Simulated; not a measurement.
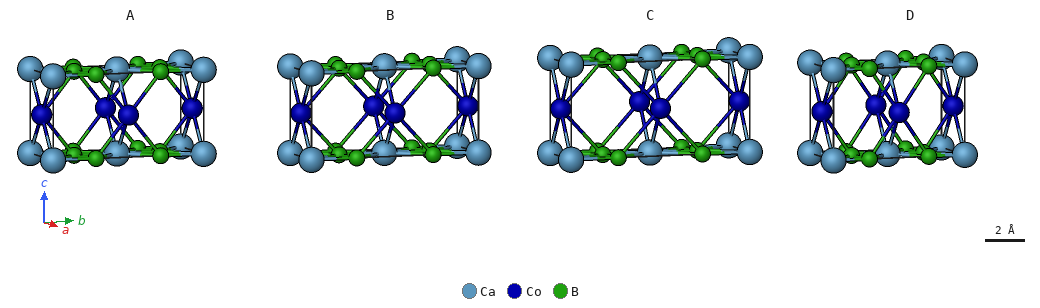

4 geometries from one relaxation of a crystal of CaCoB₂ (a generated structure, set up in Cmmm) (coarse preliminary run), in shuffled order. Style: ball-and-stick. Shown: the conventional cell (2 times the calculation's cell), slightly off an axis. Lengths and directions refer to the drawn axes.

Level of theory: DFT PBE, scalar-relativistic, plane waves, PAW. (plane-wave cutoff 420 eV; k-point mesh 6 × 6 × 4; occupations gaussian; smearing width 0.1 eV; collinear spin; cell and atoms relaxed; force threshold 0.04 eV/Å; at most 70 steps)

Question: Order the frames from highest to lowest energy.

Answer: D, A, B, C. They are steps 0, 3, 8, 17, at +865 meV per atom, +245 meV per atom, +105 meV per atom relative to the last. After 14 accepted moves (17 points after the start) the energy has fallen by 865 meV per atom. Largest force component: 3.6 eV/Å at the start, 0.0038 eV/Å at the end. The pressure goes from 12.63 to 0.08 GPa. The line search rejected the trial step at point 15 of the run. The SCF was repeated twice at an unchanged geometry on a basis and grid sized afresh for the cell, which shifted the energy by 57.3 meV per atom at most. The largest moves relative to the cell, 0.095 Å, are those of B atoms. Co and Ca stay in place. The volume changes by +28.3 %, with a 3.480 → 3.120 Å (−10.4 %), b 7.219 → 9.825 Å (+36.1 %), c 4.698 → 4.941 Å (+5.2 %). Near-neighbour distances that change, for instance: B–Ca 1.980 → 2.599 Å, B–Co 2.859 → 3.384 Å, B–Ca 2.384 → 2.790 Å, Ca–Ca 3.480 → 3.120 Å. Bond angles that change, for instance: Ca–B–Ca 93.7° → 68.0°, Ca–B–B 148.2° → 134.4°, Ca–B–Ca 133.1° → 146.0°. The space group stays Cmmm (No. 65).

Cost: the PBE cell relaxation behind this (4 atoms in its input) took 3.6 min (wall time) on one thread of Intel Xeon Platinum 8259CL (Skylake/Cascade Lake), with a peak memory of 0.5 GiB. The command was `dft run input.yaml --threads 1 --pin off --max-ram 2560MiB --backend cpu --events-out ev --progress --plain --runs-dir out`. The host was shared, and the program was a development build.
